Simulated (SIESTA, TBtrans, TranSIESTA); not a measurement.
# 1,2-ethanediamine between two Cu chains: electron transport, part 2 of 6

How does 1,2-ethanediamine between two Cu chains carry current as the voltage rises? The current runs along the third cell vector; the first and last atoms are layers of the leads.

SIESTA 5.4.2, TranSIESTA 5.4.2 and TBtrans 5.4.2; LDA, numerical atomic orbitals (DZP), PseudoDojo norm-conserving files converted to PSML; Green functions with half-infinite leads (the session's first sound run).

So far. Step 2 (One principal layer of the lead): SIESTA lists orbital radii in bohr. The longest on the lead's atoms, 6.23 bohr, is 3.30 Å, so two such orbitals overlap up to 6.59 Å; the nearest atoms of layers two apart are 11.50 Å apart. The projectors of the pseudopotentials let the Hamiltonian reach a little farther than the overlap.

### 3. Self-consistent junction, 0 V

This step: LDA, numerical atomic orbitals (DZP), PseudoDojo norm-conserving files converted to PSML; open system by non-equilibrium Green functions (TranSIESTA 5.4.2).

The scattering region is made self-consistent with the leads attached; the density comes from a contour in the complex plane, and the charge is free to flow in or out.

DEV.fdf reads:

```
SystemLabel DEV
NumberOfAtoms 24
NumberOfSpecies 4
%block ChemicalSpeciesLabel
  1 29 Cu
  2 7 N
  3 1 H
  4 6 C
%endblock ChemicalSpeciesLabel
LatticeConstant 1.0 Ang
%block LatticeVectors
  9.047603 0.000000 0.000000
  0.000000 9.000000 0.000000
  0.000000 0.000000 32.553994
%endblock LatticeVectors
AtomicCoordinatesFormat Ang
%block AtomicCoordinatesAndAtomicSpecies
  4.523802 4.500000 1.150000 1
  4.523802 4.500000 3.450000 1
  4.523802 4.500000 5.750000 1
  4.523802 4.500000 8.050000 1
  4.523802 4.500000 10.350000 1
  4.523802 4.500000 12.650000 1
  3.857497 4.500000 14.503898 2
  3.250004 5.313600 14.599760 3
  3.250012 3.686393 14.599765 3
  5.488308 5.381605 15.463606 3
  5.488312 3.618414 15.463616 3
  4.847592 4.500009 15.578552 4
  4.200017 4.500018 16.975442 4
  3.559313 5.381623 17.090381 3
  3.559286 3.618433 17.090383 3
  5.797594 3.686398 17.954230 3
  5.797603 5.313607 17.954242 3
  5.190110 4.500005 18.050097 2
  4.523802 4.500000 19.903994 1
  4.523802 4.500000 22.203994 1
  4.523802 4.500000 24.503994 1
  4.523802 4.500000 26.803994 1
  4.523802 4.500000 29.103994 1
  4.523802 4.500000 31.403994 1
%endblock AtomicCoordinatesAndAtomicSpecies
XC.Functional LDA
XC.Authors PW92
PAO.BasisSize DZP
PAO.EnergyShift 0.01 Ry
PAO.SplitNorm 0.15
Mesh.Cutoff 300 Ry
ElectronicTemperature 300 K
Spin non-polarized
MaxSCFIterations 200
SCF.MustConverge true
SCF.DM.Tolerance 0.002
SCF.H.Tolerance 0.03 eV
TS.SCF.DM.Tolerance 0.0001
TS.SCF.H.Tolerance 2.205e-04 Ry
SCF.Mixer.Method Pulay
SCF.Mixer.Weight 0.1
SCF.Mixer.History 10
WriteMullikenPop 1
%block kgrid.MonkhorstPack
  1 0 0 0.0
  0 1 0 0.0
  0 0 5 0.0
%endblock kgrid.MonkhorstPack
%block TS.Elecs
  Left
  Right
%endblock TS.Elecs
%block TS.Elec.Left
  HS ELEC.TSHS
  chemical-potential Left
  semi-inf-direction -A3
  electrode-position 1
  bulk true
  Eta 0.0001 eV
  Out-of-core true
  tbt.Out-of-core false
%endblock TS.Elec.Left
%block TS.Elec.Right
  HS ELEC.TSHS
  chemical-potential Right
  semi-inf-direction +A3
  electrode-position end -1
  bulk true
  Eta 0.0001 eV
  Out-of-core true
  tbt.Out-of-core false
%endblock TS.Elec.Right
%block TS.ChemPots
  Left
  Right
%endblock TS.ChemPots
%block TS.ChemPot.Left
  mu V/2
  contour.eq
    begin
      C-Left
      T-Left
    end
%endblock TS.ChemPot.Left
%block TS.Contour.C-Left
  part circle
  from -130.0 eV + V/2 to -10 kT + V/2
  points 40
  method g-legendre
%endblock TS.Contour.C-Left
%block TS.Contour.T-Left
  part tail
  from prev to inf
  points 10
  method g-fermi
%endblock TS.Contour.T-Left
%block TS.ChemPot.Right
  mu -V/2
  contour.eq
    begin
      C-Right
      T-Right
    end
%endblock TS.ChemPot.Right
%block TS.Contour.C-Right
  part circle
  from -130.0 eV - V/2 to -10 kT - V/2
  points 40
  method g-legendre
%endblock TS.Contour.C-Right
%block TS.Contour.T-Right
  part tail
  from prev to inf
  points 10
  method g-fermi
%endblock TS.Contour.T-Right
TS.Elecs.Neglect.Principal true
TS.Contours.Eq.Pole 2.5 eV
%block TS.Contours.nEq
  neq
%endblock TS.Contours.nEq
%block TS.Contour.nEq.neq
  part line
  from -|V|/2 - 5 kT to |V|/2 + 5 kT
  delta 0.02 eV
  method mid-rule
%endblock TS.Contour.nEq.neq
SaveElectrostaticPotential true
DM.UseSaveDM true
SolutionMethod transiesta
TS.Voltage 0 eV
TS.SCF.dQ.Converge false
TS.Contours.nEq.Eta 0.005 eV
```

Run with:

```console
$ OMP_NUM_THREADS=1 mpirun -n 4 siesta DEV.fdf > main.scf0.out
```

The log of the run:

```text
[set-up: chosen lines alone; mixer, timer, moment and ruler lines and repeats of a warning are left out throughout]
                           *  WELCOME TO SIESTA  *
reinit: Reading from file DEV.fdf
reinit: System Label: DEV
Semicore shell(s) with  8 electrons included in the valence for Cu
# WARNING: This information might be incomplete!
siesta: System type = chain
initatomlists: Number of atoms, orbitals, and projectors:     24   320   288
redata: Spin configuration                          = none
redata: Mesh Cutoff                                 =   300.0000 Ry
redata: Max. number of SCF Iter                     =      200
Total number of electrons:   254.000000
siesta: k-grid: Number of k-points = 3
ts: Voltage                                         =    0.0000 Volts
ts: Electronic temperature                          =  300.000000 K
ts: Solution method                                 =    BTD
ts:           >> Electrodes <<
ts: >> Left
ts:   Semi-infinite direction for electrode         = negative wrt. E3
ts:   Chemical shift                                =    0.000000 eV
ts:   Electronic temperature                        =  300.000000 K
ts:   Bulk H, S in electrode region                 =    T
ts: >> Right
ts:   Semi-infinite direction for electrode         = positive wrt. E3
ts:   Chemical shift                                =    0.000000 eV
ts:   Electronic temperature                        =  300.000000 K
ts:   Bulk H, S in electrode region                 =    T
ts:            >> Residual contour <<
ts:    Number of poles                              =   16
ts:          >> Equilibrium contour <<
 Left principal cell is perfect!
 Right principal cell is perfect!
Attempting to read DM, EDM from TSDE file... Failed...
Attempting to read DM from file... Failed...
transiesta: Initialization run using siesta
InitMesh: MESH = 96 x 96 x 360 = 3317760
InitMesh: Mesh cutoff (required, used) =   300.000   311.155 Ry
[...]
iscf     Eharris(eV)        E_KS(eV)     FreeEng(eV)     dDmax    Ef(eV) dHmax(eV)
   scf:    1   -57488.577927   -61069.247842   -61069.466596  3.977204  1.583236135.042413
   scf:    2   -49196.556444   -58687.483036   -58687.555304  4.749288  2.241342439.419483
   scf:    3   -63225.600408   -62807.051581   -62807.064239  1.783620 -3.657768 27.825543
   scf:    4   -62798.403211   -62804.158402   -62804.187589  0.139827 -3.613853 26.666182
   scf:    5   -62757.604372   -62785.840866   -62785.966505  0.485025 -3.703166 41.817601
   scf:    6   -62790.608527   -62788.245070   -62788.372049  0.025614 -3.724013 40.488877
   scf:    7   -62780.660833   -62791.374808   -62791.486449  0.429708 -3.917823 49.739002
   scf:    8   -62814.578813   -62819.553653   -62819.658477  0.716379 -4.030241  7.692956
   scf:    9   -62819.262654   -62819.409111   -62819.513593  0.004430 -4.026623  7.862663
   scf:   10   -62706.868380   -62784.149782   -62784.262363  0.756378 -3.949253 50.548525
   scf:   11   -62833.366754   -62823.521904   -62823.541845  0.701194 -4.231103  6.725011
   scf:   12   -62822.702756   -62823.135585   -62823.152802  0.018640 -4.230150  8.137698
   scf:   13   -62819.848689   -62821.641990   -62821.681632  0.053745 -4.195830 12.301423
   scf:   14   -62809.607487   -62816.663891   -62816.745191  0.220190 -4.152338 22.854326
   scf:   15   -62825.058582   -62821.480321   -62821.529376  0.167927 -4.191505 13.286015
   scf:   16   -62824.796772   -62823.368414   -62823.405165  0.057620 -4.230892  7.640886
   scf:   17   -62823.604921   -62823.490716   -62823.523894  0.014014 -4.243043  6.996212
   scf:   18   -62823.733584   -62823.616599   -62823.647198  0.015766 -4.257650  6.424655
   scf:   19   -62824.083593   -62823.862603   -62823.895835  0.024924 -4.285159  5.139602
   scf:   20   -62820.989920   -62823.593730   -62823.687065  0.225419 -4.328729  3.622939
   scf:   21   -62823.445599   -62824.257237   -62824.303861  0.191344 -4.316787  2.694644
   scf:   22   -62824.138242   -62824.346978   -62824.417502  0.076855 -4.327795  0.751329
   scf:   23   -62824.229410   -62824.295127   -62824.368903  0.017678 -4.338024  1.487034
   scf:   24   -62824.401858   -62824.354749   -62824.423562  0.019755 -4.340874  1.014499
[... further lines left out ...]
ts-q:   101.356    75.632     0.435    75.632     0.435 -0.744E-01
ts-scf:    2   -74500.061086   -74502.648171   -74502.648171  0.044566 -4.338962  1.699150
ts-q:   101.529    75.632     0.434    75.632     0.433  0.962E-01
ts-scf:    3   -74504.220360   -74503.420613   -74503.420613  0.024404 -4.338962  0.372307
ts-q:   101.474    75.632     0.420    75.632     0.420  0.138E-01
ts-scf:    4   -74501.587919   -74502.543069   -74502.543069  0.020432 -4.338962  0.210520
ts-q:   101.486    75.632     0.420    75.632     0.420  0.263E-01
ts-scf:    5   -74502.680447   -74502.607026   -74502.607026  0.001991 -4.338962  0.071787
ts-q:   101.488    75.632     0.420    75.632     0.420  0.279E-01
ts-scf:    6   -74502.617922   -74502.611851   -74502.611851  0.000462 -4.338962  0.051163
ts-q:   101.496    75.632     0.419    75.632     0.419  0.349E-01
ts-scf:    7   -74502.664595   -74502.635602   -74502.635602  0.001927 -4.338962  0.046743
ts-q:   101.492    75.632     0.420    75.632     0.420  0.318E-01
ts-scf:    8   -74502.636970   -74502.637537   -74502.637537  0.000718 -4.338962  0.009035
ts-q:   101.492    75.632     0.419    75.632     0.419  0.298E-01
ts-scf:    9   -74502.593821   -74502.616460   -74502.616460  0.000856 -4.338962  0.021681
ts-q:   101.494    75.632     0.419    75.632     0.419  0.332E-01
ts-scf:   10   -74502.670635   -74502.642249   -74502.642249  0.000599 -4.338962  0.017432
ts-q:   101.493    75.632     0.419    75.632     0.419  0.309E-01
ts-scf:   11   -74502.608534   -74502.626275   -74502.626275  0.000395 -4.338962  0.006910
ts-q:   101.493    75.632     0.419    75.632     0.419  0.318E-01
ts-scf:   12   -74502.640114   -74502.632843   -74502.632843  0.000144 -4.338962  0.002967
ts-q:   101.493    75.632     0.419    75.632     0.419  0.315E-01
ts-scf:   13   -74502.627299   -74502.630209   -74502.630209  0.000071 -4.338962  0.000693
SCF Convergence by DM+H criterion
max |DM_out - DM_in|         :     0.0000705589
max |H_out - H_in|      (eV) :     0.0006929082
     Q(TS) - Q(dev)          :     0.0314825877
SCF cycle converged after 13 iterations
[...]
siesta: E_KS(eV) =           -62824.9666
[...]
Max    1.096110    constrained
[...]
Max    1.096110    constrained
[...]
transiesta: Charge distribution, target =    254.00000
Total charge                  [Q]  :    254.03148
Device                        [D]  :    101.49301
Left                          [E1] :    75.63244
Left                 / device [C1] :     0.41914
Right                         [E2] :    75.63246
Right                / device [C2] :     0.41915
Other                         [O]  :      0.43529
Excess charge                [dQ]  :  3.14826E-02
[...]
siesta: Final energy (eV):
siesta:  Band Struct. =   -9018.799106
siesta:       Kinetic =   29275.042996
siesta:       Hartree =   54094.115828
siesta:         Edftu =       0.000000
siesta:       Eso     =       0.000000
siesta:    Ext. field =       0.000000
siesta:         Exch. =   -7293.030043
siesta:         Corr. =    -581.462542
siesta:     Bulk bias =       0.000000
siesta:   Exch.-corr. =   -7874.492585
siesta:  Ion-electron = -138253.797284
siesta:       Ion-ion =     -65.835575
siesta:       Ekinion =       0.000000
siesta: D3 dispersion =       0.000000
siesta:         Total =  -62824.966620
ts:         E-dN  =       0.000000
ts:     Band Stru =   -3302.519324
ts:       Kinetic =   10244.532172
ts:      Ion-elec = -130900.950050
ts:         Total =  -74502.630209
siesta:         Fermi =      -4.338962
siesta: Atomic forces (eV/Ang):
siesta:      1   -0.019477   -0.000000    0.065813
siesta:      2   -0.020814   -0.000000   -0.118863
siesta:      3    0.017475    0.000000    0.270680
siesta:      4    0.074808    0.000000    0.323126
siesta:      5   -0.051355    0.000000   -0.423830
siesta:      6   -0.273144   -0.000001   -0.746230
siesta:      7    1.096092   -0.000034   -0.571887
siesta:      8   -0.523531    0.775645   -0.101630
siesta:      9   -0.523485   -0.775605   -0.101625
siesta:     10    0.525749    0.672665   -0.159898
siesta:     11    0.525737   -0.672657   -0.159877
siesta:     12   -1.072183   -0.000009    0.671624
siesta:     13    1.072211   -0.000007   -0.671637
siesta:     14   -0.525758    0.672684    0.159893
siesta:     15   -0.525768   -0.672683    0.159888
siesta:     16    0.523506   -0.775622    0.101623
siesta:     17    0.523510    0.775604    0.101632
siesta:     18   -1.096110    0.000017    0.571850
siesta:     19    0.273148    0.000002    0.746219
siesta:     20    0.051347    0.000000    0.423962
siesta:     21   -0.074800   -0.000001   -0.323426
siesta:     22   -0.017476   -0.000000   -0.270536
siesta:     23    0.020813    0.000000    0.118844
siesta:     24    0.019480    0.000000   -0.065761
siesta: ----------------------------------------
siesta:    Tot   -0.000023    0.000001   -0.000047
[...]
WARNING: BASIS_ENTHALPY and BASIS_HARRIS_ENTHALPY files are deprecated. They will be removed in future releases.
[...]
Mulliken Atomic Populations:
Atom #   charge [q] valence [e]  Species
     1    -0.003989   19.003989  Cu
     2    -0.010193   19.010193  Cu
     3    -0.019321   19.019321  Cu
     4    -0.026149   19.026149  Cu
     5    -0.119882   19.119882  Cu
     6    -0.022845   19.022845  Cu
     7     0.311880    4.688120  N
     8    -0.085838    1.085838  H
     9    -0.085837    1.085837  H
    10    -0.151101    1.151101  H
    11    -0.151101    1.151101  H
    12     0.348651    3.651349  C
    13     0.348651    3.651349  C
    14    -0.151100    1.151100  H
    15    -0.151101    1.151101  H
    16    -0.085837    1.085837  H
    17    -0.085837    1.085837  H
    18     0.311881    4.688119  N
    19    -0.022845   19.022845  Cu
    20    -0.119891   19.119891  Cu
    21    -0.026081   19.026081  Cu
    22    -0.019413   19.019413  Cu
    23    -0.010178   19.010178  Cu
    24    -0.004005   19.004005  Cu
--------------------
 Total    -0.031483
[...]
dhscf: Vacuum level (max, mean) =    0.094490   -0.586223 eV
[...]
Job completed
Job completed
```

It took 50 s on 4 MPI ranks of Intel Xeon Platinum 8375C at 2.90GHz (Ice Lake), shared host; peak memory 1.2 GiB.

Numbers from this step:

- orbitals: 320
- excess charge of the open region: 0.0315 e

The open region is not held to a fixed charge; it ends 0.032 electron over neutrality, which can shift levels. The largest force on an atom between the electrode layers and over 3 Å from them is 1.3 eV/Å, so this geometry lies well off its minimum at this level.

### 4. T(E) at 0 V

This step: LDA, numerical atomic orbitals (DZP), PseudoDojo norm-conserving files converted to PSML; open system by non-equilibrium Green functions (TBtrans 5.4.2).

With the Hamiltonian fixed, the transmission follows on an energy grid along the real axis; no further self-consistency is needed.

TBT.fdf reads:

```
TS.Voltage 0 eV
%block TBT.k
  1 0 0 0.0
  0 1 0 0.0
  0 0 1 0.0
%endblock TBT.k
%block TBT.Contour.line
  from -2.0125 eV to 2.0125 eV
  delta 0.025 eV
  method mid-rule
%endblock TBT.Contour.line
TBT.T.Bulk true
TBT.DOS.Gf true
TBT.T.Eig 3
TBT.Elecs.Eta 0.0001 eV
TBT.DOS.A true
TBT.Current.Orb true
%include DEV.fdf
```

Run with:

```console
$ OMP_NUM_THREADS=1 mpirun -n 4 tbtrans TBT.fdf > main.tbt0.out
```

The log of the run:

```text
[set-up: chosen lines alone; mixer, timer, moment and ruler lines and repeats of a warning are left out throughout]
                           *  WELCOME TO TBtrans  *
reinit: Reading from file TBT.fdf
reinit: System Label: DEV
tbt: Number of transport k-points = 1
tbt: Electronic temperature (reference)             =  300.0000 K
tbt: No applied bias
tbt:           >> Electrodes <<
tbt: >> Left
tbt:   Chemical shift                               =    0.000000 eV
tbt:   Electronic temperature                       =  300.000000 K
tbt:   Electrode self-energy imaginary Eta          =  0.1000E-03 eV
tbt: >> Right
tbt:   Chemical shift                               =    0.000000 eV
tbt:   Electronic temperature                       =  300.000000 K
tbt:   Electrode self-energy imaginary Eta          =  0.1000E-03 eV
ts:              >> TBtrans contour <<
 Left principal cell is perfect!
 Right principal cell is perfect!
Region (16): [A]-device
  [ 5 -- 20 ]
  [ 1 -- 4 ]
  [ 5 -- 6 ]
  [ 21 -- 24 ]
  [ 19 -- 20 ]
Region (4): [TRI] device region
tbt: [memory] sum of electrode and sparse: 1.521 MB
tbt: Estimated file size of DEV.TBT.nc: 11.586 MB
[...]
Currents (ensure entire Fermi function window):
Left -> Right, V [V] / I [A]:  0.00000     V /  0.00000     A
Left -> Right, V [V] / P [W]:  0.00000     V /  0.00000     W
```

Elapsed: 4.8 s, on 4 MPI ranks; peak memory 0.21 GiB.

Numbers from this step:

- transmission at the Fermi level: 0.01690
- open channels of the lead: 0.9996
- conductance: 0.01814 G₀
- thermopower: 19.51 μV/K

One spin. Transmission against energy, zero at the Fermi level:

| energy (eV) | transmission |
| --- | --- |
| -2.0000 | 0.00123 |
| -1.7500 | 0.996 |
| -1.5000 | 0.00859 |
| -1.2500 | 0.0283 |
| -1.0000 | 0.0207 |
| -0.7500 | 0.0180 |
| -0.5000 | 0.0178 |
| -0.2500 | 0.0190 |
| 0.0000 | 0.0169 |
| 0.2500 | 0.0125 |
| 0.5000 | 0.0110 |
| 0.7500 | 0.0106 |
| 1.0000 | 0.0108 |
| 1.2500 | 0.0119 |
| 1.5000 | 0.0140 |
| 1.7500 | 0.0184 |
| 2.0000 | 0.0277 |

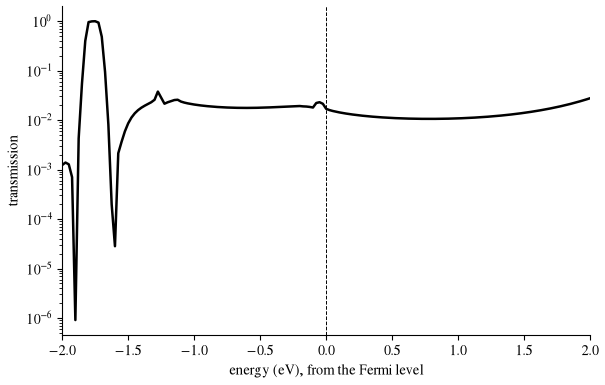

Transmission, plotted against energy.

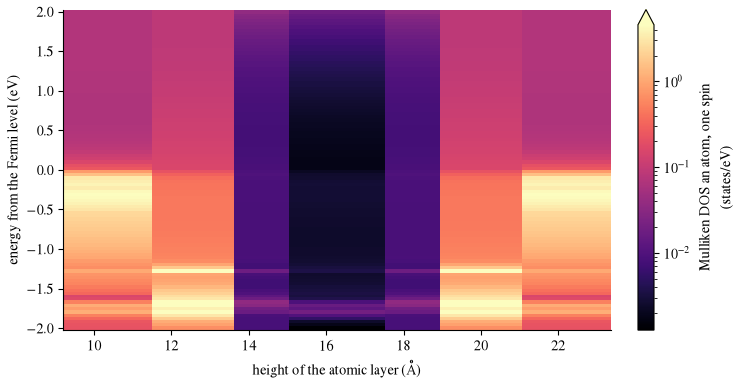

Mulliken DOS an atom, one spin over height of the atomic layer and energy from the Fermi level.

One spin. Table of open channels of the lead by energy, zero at the Fermi level:

| energy (eV) | open channels of the lead |
| --- | --- |
| -2.0000 | 1.000 |
| -1.7500 | 1.000 |
| -1.5000 | 2.99 |
| -1.2500 | 3.00 |
| -1.0000 | 4.00 |
| -0.7500 | 4.00 |
| -0.5000 | 5.98 |
| -0.2500 | 4.00 |
| 0.0000 | 1.000 |
| 0.2500 | 1.000 |
| 0.5000 | 1.000 |
| 0.7500 | 1.000 |
| 1.0000 | 1.000 |
| 1.2500 | 1.000 |
| 1.5000 | 1.000 |
| 1.7500 | 1.000 |
| 2.0000 | 1.000 |

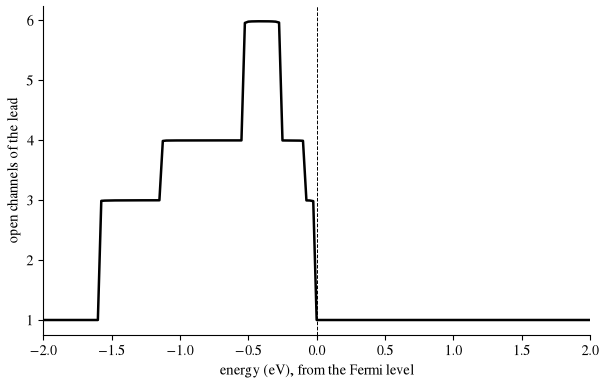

Open channels of the lead, plotted against energy.

Table of eigenchannel transmission by energy, zero at the Fermi level:

```csv
energy (eV),channel 1,channel 2,channel 3
-2.0000,0.00123,1.5e-12,5.7e-14
-1.7500,0.996,6.1e-11,4.9e-13
-1.5000,0.00727,0.00131,1.7e-8
-1.2500,0.0273,9.8e-4,6.6e-5
-1.0000,0.0203,3.5e-4,3.1e-5
-0.7500,0.0175,4.2e-4,4.5e-5
-0.5000,0.0172,4.9e-4,5.2e-5
-0.2500,0.0184,4.8e-4,6.6e-5
0.0000,0.0169,1.4e-10,7.0e-12
0.2500,0.0125,4.4e-13,3.2e-14
0.5000,0.0110,5.9e-14,2.9e-14
0.7500,0.0106,2.6e-14,2.0e-14
1.0000,0.0108,2.4e-14,1.2e-14
1.2500,0.0119,2.1e-14,1.0e-14
1.5000,0.0140,2.1e-14,1.2e-14
1.7500,0.0184,3.1e-14,1.0e-14
2.0000,0.0277,7.5e-14,4.7e-15
```

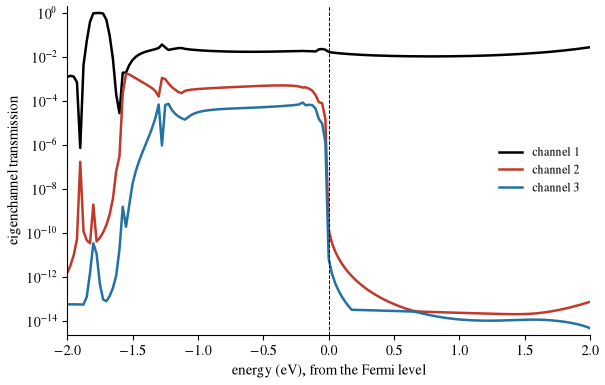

Eigenchannel transmission against energy.

The conductance is 0.0181 G0. The thermopower is positive, since T(E) falls through the Fermi level. By hand: With G0 = 2e²/h = 77.48 µS, G = 0.0181 × 77.48 µS = 1.41 µS, a resistance of 711 kΩ.

[end of part 2 of 6]

[Logs are printed without paths, hosts, clocks, repeated set-up lines and the standing remarks that a program may print on its own settings, such as how far it seeks lower states.]

[Hosts, paths, dates, database ids (printed as entryN), source tags and the programs' standing remarks are cut or masked in the printed files.]

[The hand estimate by Mott's formula is printed only where it lies within 25 % of the full integral.]
